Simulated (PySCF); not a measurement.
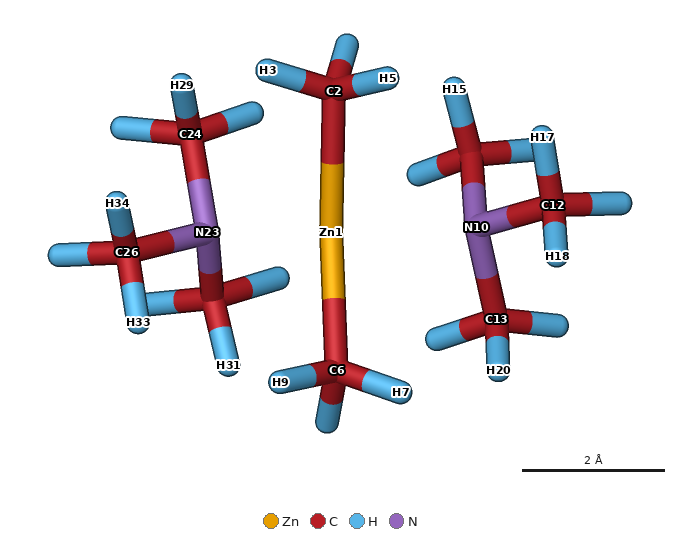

Fig. 1: The starting structure (stick view, seen on its broad side; atoms are numbered from 1 in the order of the input). Sticks mark near contacts.

## Geometry relaxation of C8H24N2Zn (part 1 of 2)

System: C8H24N2Zn (ZnMe2(NMe3)2).
Method: PBE0-D3(BJ)/def2-SVP geometry optimisation, gas phase (PySCF 2.14.0).

It belongs to a series of runs on one base structure; here: donor: NH3 to NMe3.

## Input file
```
{"job": {"xc": "PBE0", "basis": "def2-SVP", "d3": "d3bj", "grid": 1, "maxiter": 40, "shake": 0.03, "kind": "geom"}, "charge": 0, "multiplicity": 1}
Zn     1.029310    -0.078380     0.739240
C      0.252770    -0.043340     2.660980
H      0.435160    -0.973500     3.149560
H     -0.708280     0.109670     2.728440
H      0.707730     0.734710     3.245290
C      2.619080     0.038570    -0.500710
H      3.199000     0.962640    -0.437480
H      2.442870    -0.113880    -1.559820
H      3.345800    -0.730660    -0.166690
N     -0.300850     1.916390    -0.169990
C     -1.760120     1.798920    -0.016860
C      0.213460     3.031580     0.632920
C     -0.049670     2.196550    -1.625420
H     -2.303370     2.740090    -0.317340
H     -1.980310     1.558650     0.997370
H     -2.105450     1.033940    -0.639150
H     -0.040010     2.877080     1.650680
H      1.249700     3.115710     0.532770
H     -0.258020     3.962550     0.314210
H      1.039410     2.258380    -1.689930
H     -0.365890     1.336750    -2.233410
H     -0.400090     3.033780    -1.995440
N     -0.258930    -1.887910    -0.293100
C     -1.541390    -2.158290     0.462890
C     -0.491230    -1.835800    -1.643090
C      0.606610    -2.986590     0.004130
H     -2.024620    -3.146230     0.192690
H     -2.185930    -1.312970     0.355520
H     -1.312980    -2.265690     1.522030
H     -1.261610    -0.943010    -1.873700
H      0.374130    -1.589550    -2.164430
H     -0.950610    -2.760180    -2.124980
H      1.570660    -2.803880    -0.498830
H      0.857140    -3.113150     1.077940
H      0.211420    -3.959720    -0.367070
```

The first line tells a small driver script what to run in PySCF; the rest is the geometry in Å.

Launched with:
```bash
OMP_NUM_THREADS=2 python <driver script> task.json out
```

## Output
```
step   0  E = -2206.80437715  max force = 0.120208
step   1  E = -2206.86659474  max force = 0.017639
step   2  E = -2206.86940450  max force = 0.005675
step   3  E = -2206.86992866  max force = 0.001212
step   4  E = -2206.87000955  max force = 0.001071
step   5  E = -2206.87007079  max force = 0.000686
step   6  E = -2206.87009486  max force = 0.000500
step   7  E = -2206.87011070  max force = 0.000430
step   8  E = -2206.87011567  max force = 0.000346
optimisation converged
```

## Trajectory as extended XYZ (Å, eV, eV/Å), 9 frames, from step=0 to step=8
```
35
Properties=species:S:1:pos:R:3:forces:R:3 step=0 energy=-60050.20578
Zn    1.0293   -0.0784    0.7392   -0.4614   0.5409   0.2098
C     0.2528   -0.0433    2.6610    5.3884  -0.6230  -2.1500
H     0.4352   -0.9735    3.1496    0.4298  -1.1527   0.6952
H    -0.7083    0.1097    2.7284   -6.1813   0.9669   0.1062
H     0.7077    0.7347    3.2453    0.6914   0.6544   0.5396
C     2.6191    0.0386   -0.5007    0.0410  -0.4431   0.9334
H     3.1990    0.9626   -0.4375   -0.0053   0.5073   0.1646
H     2.4429   -0.1139   -1.5598   -0.2285  -0.2385  -0.6284
H     3.3458   -0.7307   -0.1667   -0.0861  -0.0525  -0.2017
N    -0.3009    1.9164   -0.1700   -0.8967   0.7050  -1.4777
C    -1.7601    1.7989   -0.0169    1.3722   2.0686   0.2015
C     0.2135    3.0316    0.6329   -2.0277  -0.6883  -1.2355
C    -0.0497    2.1965   -1.6254    3.1822  -5.6040   3.3466
H    -2.3034    2.7401   -0.3173    0.2967  -0.3890   0.2777
H    -1.9803    1.5587    0.9974   -0.4209  -0.2401   1.2069
H    -2.1054    1.0339   -0.6391   -0.7218  -1.6405  -1.2175
H    -0.0400    2.8771    1.6507   -0.2289  -0.3025   1.4448
H     1.2497    3.1157    0.5328    2.1520   0.0731  -0.2219
H    -0.2580    3.9625    0.3142   -0.1284   0.6207  -0.1117
H     1.0394    2.2584   -1.6899    0.3078  -0.1157  -0.3771
H    -0.3659    1.3368   -2.2334   -0.0581   0.0367   0.0768
H    -0.4001    3.0338   -1.9954   -2.6232   5.0699  -1.7680
N    -0.2589   -1.8879   -0.2931   -1.6871  -1.1656   3.9303
C    -1.5414   -2.1583    0.4629    1.4749  -0.7813  -0.3360
C    -0.4912   -1.8358   -1.6431   -4.3420   1.7414  -2.6565
C     0.6066   -2.9866    0.0041    1.5862  -0.7337   0.0524
H    -2.0246   -3.1462    0.1927    0.2701   0.8697  -0.3457
H    -2.1859   -1.3130    0.3555   -0.8999   0.6496  -0.2738
H    -1.3130   -2.2657    1.5220    0.2465   0.2219   0.3418
H    -1.2616   -0.9430   -1.8737    1.5049  -1.8213   0.3591
H     0.3741   -1.5896   -2.1644    2.0820   0.4815  -1.2472
H    -0.9506   -2.7602   -2.1250    0.3493   0.4897   0.5640
H     1.5707   -2.8039   -0.4988    0.0345  -0.1656  -0.0397
H     0.8571   -3.1132    1.0779   -0.3779   0.3202  -0.2107
H     0.2114   -3.9597   -0.3671   -0.0346   0.1402   0.0481
35
Properties=species:S:1:pos:R:3:forces:R:3 step=1 energy=-60051.89880
Zn    0.9240   -0.0393    0.6699   -0.2461   0.2618   0.0422
C     0.2245   -0.0190    2.5581    0.5159  -0.1345  -0.3296
H     0.4458   -0.9779    3.0590   -0.0713   0.0140   0.1034
H    -0.8513    0.1619    2.6454   -0.3095   0.0322   0.0742
H     0.7451    0.7616    3.1389   -0.0473  -0.0031   0.0747
C     2.5321    0.0586   -0.5098    0.2239  -0.2044   0.2127
H     3.0906    1.0076   -0.4110   -0.0956   0.0446  -0.0020
H     2.3656   -0.0986   -1.5882   -0.0362  -0.0247  -0.0639
H     3.2519   -0.7186   -0.1818   -0.0242   0.0378  -0.1355
N    -0.2799    1.8539   -0.1718   -0.2951   0.4961  -0.4004
C    -1.7250    1.7390    0.0059    0.2947   0.0388  -0.0881
C     0.2210    2.9623    0.6329   -0.1159  -0.2503   0.0728
C     0.0333    2.1105   -1.5823    0.3398  -0.5961   0.5848
H    -2.2504    2.6767   -0.2761    0.0158  -0.0458   0.0348
H    -1.9588    1.5056    1.0538    0.0218  -0.0396  -0.0066
H    -2.1098    0.9359   -0.6358   -0.0653  -0.0817   0.0102
H    -0.0389    2.7925    1.6862    0.1102  -0.0232   0.0557
H     1.3119    3.0231    0.5335    0.0843   0.0120   0.0583
H    -0.2233    3.9310    0.3229    0.0297  -0.0209  -0.0478
H     1.1258    2.1714   -1.7105   -0.1087   0.0112   0.0425
H    -0.3170    1.2647   -2.1875   -0.0805   0.0560  -0.1237
H    -0.4217    3.0464   -1.9282   -0.2022   0.2608  -0.2062
N    -0.2505   -1.8900   -0.2212   -0.2725  -0.2049   0.6758
C    -1.5077   -2.1170    0.5054    0.6774  -0.0689  -0.0784
C    -0.4970   -1.7574   -1.6258   -0.4055   0.2756  -0.9071
C     0.6720   -2.9847    0.0391    0.3030  -0.0487  -0.0887
H    -1.9896   -3.0497    0.1522   -0.1980   0.0929  -0.0538
H    -2.1717   -1.2529    0.3794   -0.1009  -0.0679  -0.0297
H    -1.2871   -2.2391    1.5747   -0.0277   0.1257  -0.0046
H    -1.2142   -0.9410   -1.8360    0.1058  -0.0834   0.2222
H     0.4178   -1.5062   -2.1808    0.1372  -0.0850   0.1315
H    -0.9437   -2.6710   -2.0822    0.1380  -0.0010   0.1251
H     1.6415   -2.8040   -0.4548   -0.1446   0.0912  -0.0133
H     0.8725   -3.0779    1.1163   -0.0914   0.0822   0.0287
H     0.2820   -3.9577   -0.3280   -0.0590   0.0512   0.0297
35
Properties=species:S:1:pos:R:3:forces:R:3 step=2 energy=-60051.97526
Zn    0.8926   -0.0188    0.6628   -0.0729   0.1036  -0.0572
C     0.2160   -0.0124    2.5478    0.1450  -0.0605  -0.0726
H     0.4249   -0.9720    3.0562   -0.0454   0.0346   0.0333
H    -0.8675    0.1738    2.6471   -0.0217  -0.0010   0.0460
H     0.7363    0.7613    3.1403   -0.0502  -0.0143   0.0466
C     2.5119    0.0559   -0.5118    0.1125  -0.1202   0.0854
H     3.0559    1.0137   -0.4156   -0.0301   0.0080  -0.0118
H     2.3360   -0.0967   -1.5919   -0.0277   0.0055  -0.0050
H     3.2386   -0.7197   -0.2040    0.0107   0.0292  -0.0501
N    -0.2898    1.8325   -0.1923   -0.1109   0.1602  -0.0541
C    -1.7246    1.7097   -0.0068    0.0670  -0.0621   0.0356
C     0.2344    2.9065    0.6410   -0.0229  -0.0324  -0.0051
C     0.0356    2.0733   -1.5894    0.1119  -0.1089   0.1559
H    -2.2600    2.6451   -0.2688   -0.0147   0.0114  -0.0048
H    -1.9394    1.4639    1.0431   -0.0196  -0.0175  -0.0268
H    -2.1204    0.9040   -0.6439    0.0063   0.0213   0.0279
H    -0.0115    2.7196    1.6966    0.0292  -0.0438  -0.0480
H     1.3293    2.9558    0.5432   -0.0206  -0.0266   0.0038
H    -0.1913    3.8902    0.3503    0.0307  -0.0234   0.0044
H     1.1265    2.1269   -1.7042   -0.0114   0.0200  -0.0228
H    -0.3215    1.2378   -2.2074   -0.0338   0.0299  -0.0243
H    -0.4156    3.0160   -1.9561   -0.0244   0.0201  -0.0634
N    -0.2482   -1.8659   -0.2115   -0.1025  -0.0690   0.1800
C    -1.4891   -2.0932    0.5137    0.1567   0.0197  -0.0181
C    -0.4888   -1.7254   -1.6277    0.0840   0.0020  -0.2918
C     0.6919   -2.9437    0.0437    0.0788  -0.0115  -0.0074
H    -1.9980   -3.0151    0.1678   -0.0560  -0.0018  -0.0084
H    -2.1620   -1.2367    0.3757   -0.0600  -0.0195   0.0078
H    -1.2742   -2.1897    1.5862   -0.0240   0.0403  -0.0034
H    -1.2019   -0.9140   -1.8173   -0.0734   0.0951   0.0247
H     0.4493   -1.4788   -2.1489   -0.0348  -0.0208   0.0557
H    -0.9102   -2.6484   -2.0793    0.0231  -0.0135   0.0291
H     1.6450   -2.7387   -0.4643   -0.0113   0.0220   0.0031
H     0.8871   -3.0173    1.1231    0.0126   0.0104   0.0094
H     0.3038   -3.9204   -0.3135   -0.0003   0.0135   0.0265
35
Properties=species:S:1:pos:R:3:forces:R:3 step=3 energy=-60051.98952
Zn    0.8940   -0.0115    0.6628   -0.0491   0.0237  -0.0381
C     0.2223   -0.0137    2.5516   -0.0151  -0.0031  -0.0079
H     0.4145   -0.9743    3.0640   -0.0029   0.0013  -0.0006
H    -0.8631    0.1780    2.6563    0.0511  -0.0065   0.0031
H     0.7361    0.7521    3.1598   -0.0126  -0.0049   0.0192
C     2.5205    0.0450   -0.5097    0.0021  -0.0292   0.0114
H     3.0529    1.0100   -0.4232    0.0053  -0.0013  -0.0028
H     2.3304   -0.1048   -1.5887   -0.0154   0.0009   0.0110
H     3.2569   -0.7247   -0.2164    0.0147   0.0105   0.0006
N    -0.3047    1.8252   -0.2071    0.0377  -0.0073   0.0453
C    -1.7351    1.6983   -0.0124   -0.0015  -0.0446  -0.0134
C     0.2387    2.8752    0.6382    0.0246   0.0230   0.0172
C     0.0326    2.0604   -1.5979   -0.0623   0.0273  -0.0452
H    -2.2773    2.6332   -0.2633   -0.0059   0.0103  -0.0038
H    -1.9454    1.4403    1.0353    0.0063   0.0017  -0.0110
H    -2.1332    0.8952   -0.6509    0.0028   0.0244   0.0031
H    -0.0002    2.6669    1.6904    0.0020   0.0000  -0.0107
H     1.3340    2.9045    0.5360   -0.0191  -0.0050  -0.0016
H    -0.1678    3.8721    0.3681    0.0061  -0.0079   0.0095
H     1.1232    2.1079   -1.7121    0.0058   0.0049   0.0029
H    -0.3330    1.2317   -2.2203   -0.0048   0.0009  -0.0086
H    -0.4124    3.0050   -1.9789    0.0299  -0.0410   0.0176
N    -0.2587   -1.8497   -0.2102    0.0257   0.0122  -0.0141
C    -1.4953   -2.0798    0.5131   -0.0303   0.0127  -0.0123
C    -0.4899   -1.7066   -1.6349    0.0419   0.0213   0.0387
C     0.7023   -2.9094    0.0530   -0.0612   0.0010  -0.0115
H    -2.0071   -3.0059    0.1791    0.0194  -0.0192   0.0101
H    -2.1836   -1.2360    0.3647    0.0030   0.0035  -0.0097
H    -1.2864   -2.1532    1.5882   -0.0023  -0.0046   0.0036
H    -1.2101   -0.8949   -1.8185    0.0213  -0.0363  -0.0116
H     0.4556   -1.4547   -2.1373   -0.0403   0.0127   0.0023
H    -0.8945   -2.6360   -2.0858   -0.0180   0.0013  -0.0135
H     1.6470   -2.6905   -0.4627    0.0121   0.0074   0.0030
H     0.9021   -2.9674    1.1327    0.0169   0.0131   0.0047
H     0.3271   -3.8958   -0.2899    0.0119  -0.0031   0.0133
35
Properties=species:S:1:pos:R:3:forces:R:3 step=4 energy=-60051.99173
Zn    0.8834   -0.0093    0.6580   -0.0084   0.0160  -0.0179
C     0.2209   -0.0156    2.5503   -0.0134   0.0037   0.0120
H     0.4097   -0.9789    3.0587    0.0030  -0.0070  -0.0030
H    -0.8627    0.1794    2.6613    0.0216  -0.0041   0.0010
H     0.7371    0.7445    3.1638   -0.0016  -0.0038   0.0078
C     2.5139    0.0420   -0.5102    0.0097  -0.0110   0.0151
H     3.0434    1.0091   -0.4284    0.0054   0.0001  -0.0054
H     2.3221   -0.1114   -1.5882   -0.0056  -0.0035   0.0003
H     3.2544   -0.7230   -0.2152    0.0063   0.0047   0.0007
N    -0.2998    1.8209   -0.2077    0.0095  -0.0164   0.0170
C    -1.7298    1.6934   -0.0128   -0.0292   0.0009   0.0022
C     0.2470    2.8677    0.6399    0.0132   0.0236  -0.0004
C     0.0324    2.0561   -1.5998   -0.0206   0.0382  -0.0485
H    -2.2721    2.6299   -0.2602    0.0035  -0.0020   0.0030
H    -1.9402    1.4313    1.0335    0.0039   0.0001   0.0016
H    -2.1291    0.8944   -0.6546    0.0035   0.0081  -0.0049
H     0.0107    2.6552    1.6913   -0.0020  -0.0015   0.0004
H     1.3416    2.8947    0.5350   -0.0024  -0.0042  -0.0034
H    -0.1576    3.8664    0.3752   -0.0018  -0.0059   0.0009
H     1.1228    2.1028   -1.7174    0.0043  -0.0011  -0.0015
H    -0.3372    1.2295   -2.2230    0.0014  -0.0004   0.0082
H    -0.4111    3.0013   -1.9794    0.0174  -0.0252   0.0228
N    -0.2607   -1.8412   -0.2102    0.0215  -0.0056  -0.0403
C    -1.4978   -2.0751    0.5101   -0.0551  -0.0003  -0.0026
C    -0.4888   -1.7020   -1.6363    0.0211  -0.0139   0.0531
C     0.7037   -2.8958    0.0600   -0.0212  -0.0058  -0.0108
H    -2.0002   -3.0087    0.1816    0.0178  -0.0063   0.0087
H    -2.1924   -1.2381    0.3526    0.0050  -0.0023  -0.0086
H    -1.2928   -2.1394    1.5867    0.0013  -0.0022  -0.0002
H    -1.2121   -0.8953   -1.8217   -0.0118  -0.0005  -0.0162
H     0.4544   -1.4439   -2.1380   -0.0062   0.0058  -0.0015
H    -0.8897   -2.6328   -2.0878   -0.0036   0.0012  -0.0027
H     1.6475   -2.6764   -0.4577    0.0045   0.0017   0.0037
H     0.9064   -2.9438    1.1398    0.0085   0.0127   0.0023
H     0.3338   -3.8874   -0.2736    0.0006   0.0060   0.0069
```

Cost: the PBE0-D3(BJ)/def2-SVP geometry optimisation behind this (35 atoms in its input) needed 8.3 min of wall time on 2 threads of Intel Xeon Platinum 8259CL, with a peak memory of 2.5 GiB. The host was shared with other jobs.
